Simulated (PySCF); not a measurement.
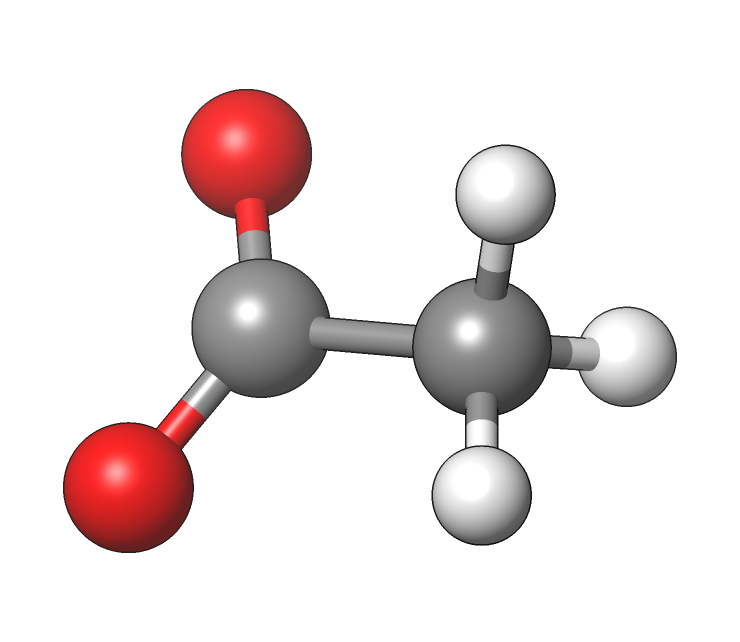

Ball-and-stick drawing of a structure. Every bond is drawn as one stick, whatever its order. Colours: carbon grey, oxygen red, hydrogen white.

The species has charge −1 and is a spin singlet. Computed geometry: PBE0-D3(BJ)/def2-SVP optimisation. No frequency run is at hand to confirm it as a minimum.

> Give the formula.

C2H3O2(-), 7 atoms: 2 carbon, 3 hydrogen and 2 oxygen.

> Give a SMILES string for it.

CC(=O)[O-]

> How many bonds of each kind are drawn?

3 C–H, 2 C–O, 1 C–C.

More results for the same structure follow; atom numbers are the same in all pictures, views and colours differ.

## Core levels

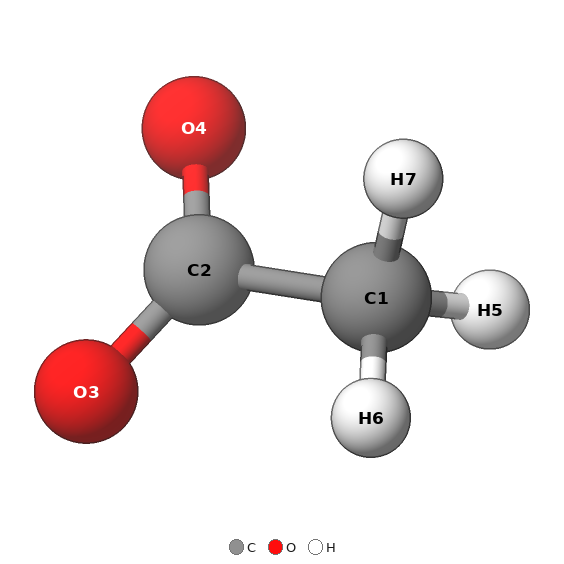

No frequency run is at hand to confirm it as a minimum. Method: delta-SCF UKS SCAN, pcX-2 on the ionised atom, pcseg-1 elsewhere, spin-free X2C (PySCF 2.14.0).

Give the core-electron binding energies (to vacuum) of C1 1s, C2 1s, O3 1s.

```
atom  level  binding energy (eV)
  C1     1s                285.5
  C2     1s                287.6
  O3     1s                530.4
```

## Charges

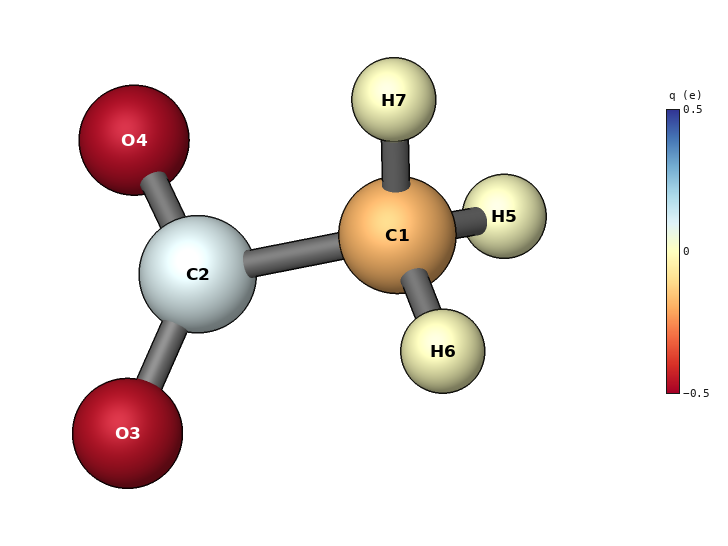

Atoms are coloured by their Hirshfeld charges. No frequency run is at hand to confirm it as a minimum. Level of theory: PBE0/pcSseg-1, gas phase (PySCF 2.14.0).

> Which atom carries the highest charge (most positive or least negative)?

C2 (0.09 e).

> And the lowest?

O4 (−0.47 e).

List the Hirshfeld charges.

| atom | value (e) |
| --- | --- |
| C1 | −0.18 |
| C2 | 0.09 |
| O3 | −0.46 |
| O4 | −0.47 |
| H5 | 0.01 |
| H6 | 0.00 |
| H7 | 0.00 |

## Electronic properties

No frequency run is at hand to confirm it as a minimum. Properties computed with B3LYP/def2-SVPD, gas phase (PySCF 2.14.0).

Predict the main results.

- HOMO energy (Kohn–Sham orbital): −1.07 eV
- mean static polarisability: 44.4 bohr³

## Spin–spin coupling

No frequency run is at hand to confirm it as a minimum. Level of theory: B3LYP/pcJ-1 indirect spin-spin coupling, non-relativistic, gas phase (PySCF 2.14.0). Isotopes: 13C, 1H, 17O.

Give the spin–spin coupling constants of these pairs, with the number of bonds between them: C2/O4, C1/O3, C1/O4, C2/H6, H6/H7.

```tsv
pair	bonds apart	J (Hz)
C2, O4	1	29.5
C1, O3	2	−11.6
C1, O4	2	−10.9
C2, H6	2	−3.3
H6, H7	2	−8.8
```

Timing: 5 timed runs behind this (inputs of 7 atoms) took 3.5 to 20 s of wall time each (median 8.5 s), on one thread of Arm Neoverse V1. Of these: PBE0/pcSseg-1 NMR shielding, 3.5 s; B3LYP/pcJ-1 indirect spin-spin coupling, 8.5 s; PBE0-D3(BJ)/def2-SVP geometry optimisation, 12 s; TDDFT B3LYP/def2-SVPD, 20 s. The times give a sense of scale, and aren't a controlled comparison. The hosts were shared with other jobs.
